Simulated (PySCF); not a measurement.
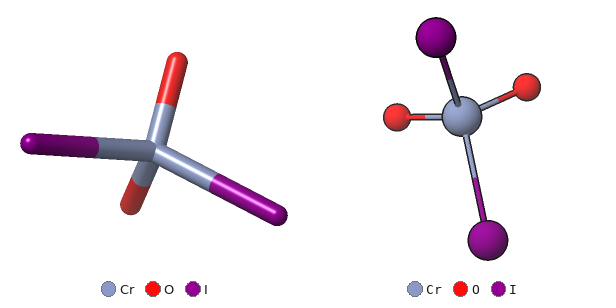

Both panels show the same species.

The species is neutral and a spin singlet. The computed structure is the end point of a PBE0/def2-SVP with core potentials optimisation.

Identify the structure.

Formula CrI₂O₂. This geometry has C2v symmetry. Coordination: 1 Cr tetrahedral.

More results for the same structure follow; atom numbers are the same in all pictures, views and colours differ.

## Thermal motion

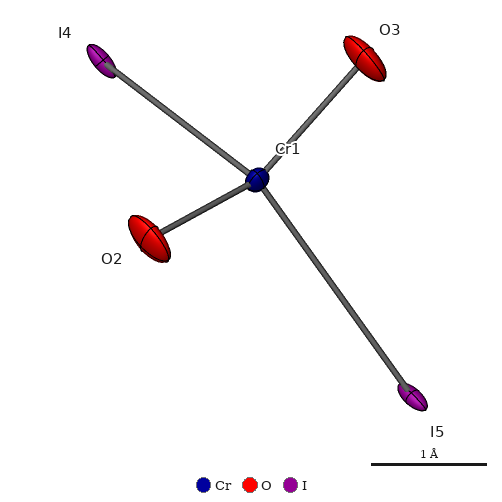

Displacement ellipsoids at the 50 % level, enlarged 2 times, from the internal vibrations of the free molecule (harmonic, no overall translation or rotation; no half-axis is drawn under 0.075 Å). Vibrations computed with RKS-based PBE0, Cr def2-SVP, O def2-SVP, I def2-SVP with ECP28; scalar-relativistic core potentials; density fitting (PySCF 2.14.0). Temperature: 200 K.

Give the displacement parameters, one line for each set of equivalent atoms.

| atom | U_eq (Å²) | rms amplitudes (Å) |
| --- | --- | --- |
| Cr1 | 0.0019 | 0.029, 0.035, 0.059 |
| O2, O3 | 0.0050 | 0.033, 0.081, 0.085 |
| I4, I5 | 0.0012 | 0.008, 0.016, 0.058 |

## Dipole moment

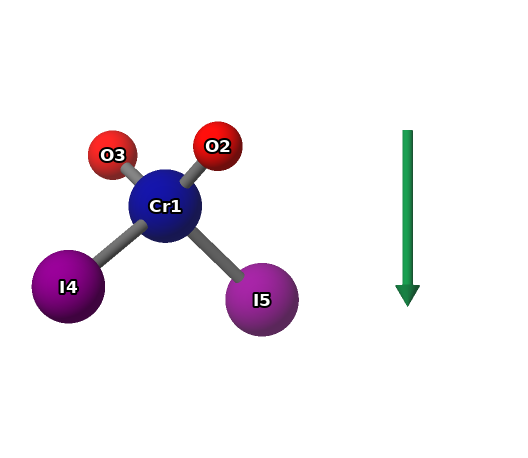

The arrow beside the molecule shows the direction of the dipole moment, from the negative to the positive end (its length means nothing). Method: RKS-based PBE0, Cr def2-SVP, O def2-SVP, I def2-SVP with ECP28; scalar-relativistic core potentials; density fitting (PySCF 2.14.0).

Estimate the dipole moment.

Answer. 1.56 D; it points from the side of O2, O3 to the side of I4, I5 (the outermost atoms at the two ends).

## Vibrations

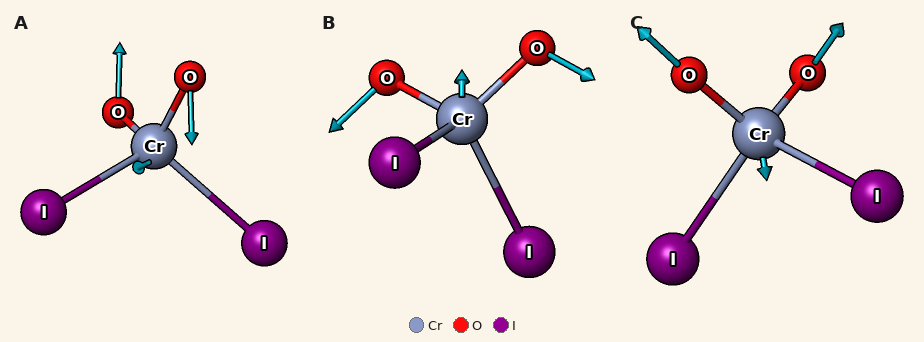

3 normal modes of one molecule or complex, as arrows. Harmonic vibrations computed with RKS-based PBE0, Cr def2-SVP, O def2-SVP, I def2-SVP with ECP28; scalar-relativistic core potentials; density fitting (PySCF 2.14.0) at a stationary point of the same level.

Match the panels to the wavenumbers 176 cm⁻¹, 450 cm⁻¹, 1168 cm⁻¹.

Answer. A: 176 cm⁻¹, I–Cr–O bending
B: 450 cm⁻¹
C: 1168 cm⁻¹, in-phase stretching of 2 Cr–O bonds

The search tried a few shapes and spins; others may lie lower.

Run time: the PySCF run behind this (5 atoms in its input) took 60 s of wall time on 4 threads (processor not recorded).
